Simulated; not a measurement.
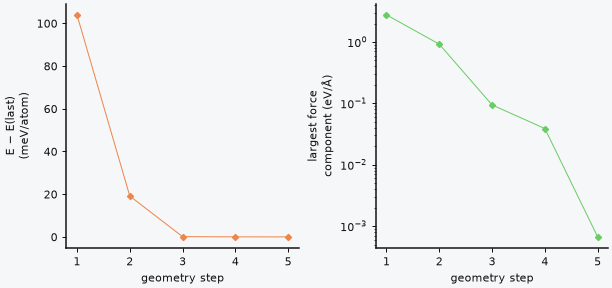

History of a geometry optimisation. Only the atoms move.

System: H3C (4 atoms in the cell).
Method: DFT PBE, scalar-relativistic, plane waves, PAW; cutoff 420 eV, 1×1×1 k-mesh, Gaussian smearing of 0.005 eV, collinear spins.

Q: How did it end, and what did it gain?

A: The optimisation met its thresholds at geometry 5, counting the start as the first. The energy fell by about 100 meV/atom from the first step to the last. The largest force component goes from about 2.8 eV/Å at the start to 7 × 10⁻⁴ eV/Å at the end.

Run time: the PBE relaxation behind this (4 atoms in its input) took 5.4 min of wall time on one thread (processor not recorded). The program was a development build.
